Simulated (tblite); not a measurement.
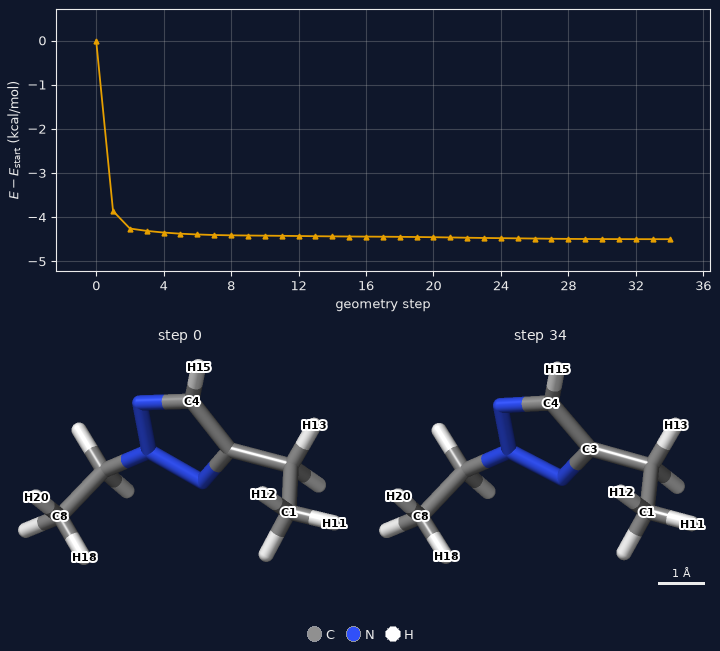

First and last geometry of a relaxation of C₆H₁₁N₃, with the history of the run. A stick model, seen at a tilt.

Computed with tblite, GFN2-xTB geometry optimisation, gas phase. 

Read the history and describe the run.

Answer. It converged. The largest move after the best rigid fit is that of an N atom, 0.079 Å. By element the largest moves are N 0.079 Å, H 0.071 Å, C 0.050 Å. Near-neighbour distances that change, for instance: N–N 1.358 → 1.311 Å, C–C 1.470 → 1.487 Å, C–C 1.419 → 1.402 Å, C–N 1.344 → 1.330 Å. Bond angles that change, for instance: C–N–N 101.7° → 104.6°, N–N–N 117.3° → 114.9°. Over 34 geometry steps the energy falls by 4.50 kcal/mol.

```json
{"step": "0", "E − E(0), kcal/mol": "0.00"}
{"step": "1", "E − E(0), kcal/mol": "-3.86"}
{"step": "2", "E − E(0), kcal/mol": "-4.26"}
{"step": "3", "E − E(0), kcal/mol": "-4.31"}
{"step": "4", "E − E(0), kcal/mol": "-4.35"}
{"step": "5", "E − E(0), kcal/mol": "-4.37"}
{"step": "6", "E − E(0), kcal/mol": "-4.39"}
{"step": "7", "E − E(0), kcal/mol": "-4.40"}
{"step": "8", "E − E(0), kcal/mol": "-4.41"}
{"step": "9", "E − E(0), kcal/mol": "-4.41"}
{"step": "10", "E − E(0), kcal/mol": "-4.42"}
{"step": "11", "E − E(0), kcal/mol": "-4.42"}
{"step": "13", "E − E(0), kcal/mol": "-4.43"}
{"step": "14", "E − E(0), kcal/mol": "-4.43"}
{"step": "15", "E − E(0), kcal/mol": "-4.44"}
{"step": "16", "E − E(0), kcal/mol": "-4.44"}
{"step": "18", "E − E(0), kcal/mol": "-4.44"}
{"step": "19", "E − E(0), kcal/mol": "-4.45"}
{"step": "20", "E − E(0), kcal/mol": "-4.45"}
{"step": "21", "E − E(0), kcal/mol": "-4.46"}
{"step": "23", "E − E(0), kcal/mol": "-4.47"}
{"step": "24", "E − E(0), kcal/mol": "-4.47"}
{"step": "25", "E − E(0), kcal/mol": "-4.48"}
{"step": "26", "E − E(0), kcal/mol": "-4.48"}
{"step": "28", "E − E(0), kcal/mol": "-4.49"}
{"step": "29", "E − E(0), kcal/mol": "-4.49"}
{"step": "30", "E − E(0), kcal/mol": "-4.49"}
{"step": "31", "E − E(0), kcal/mol": "-4.49"}
{"step": "33", "E − E(0), kcal/mol": "-4.50"}
{"step": "34", "E − E(0), kcal/mol": "-4.50"}
```
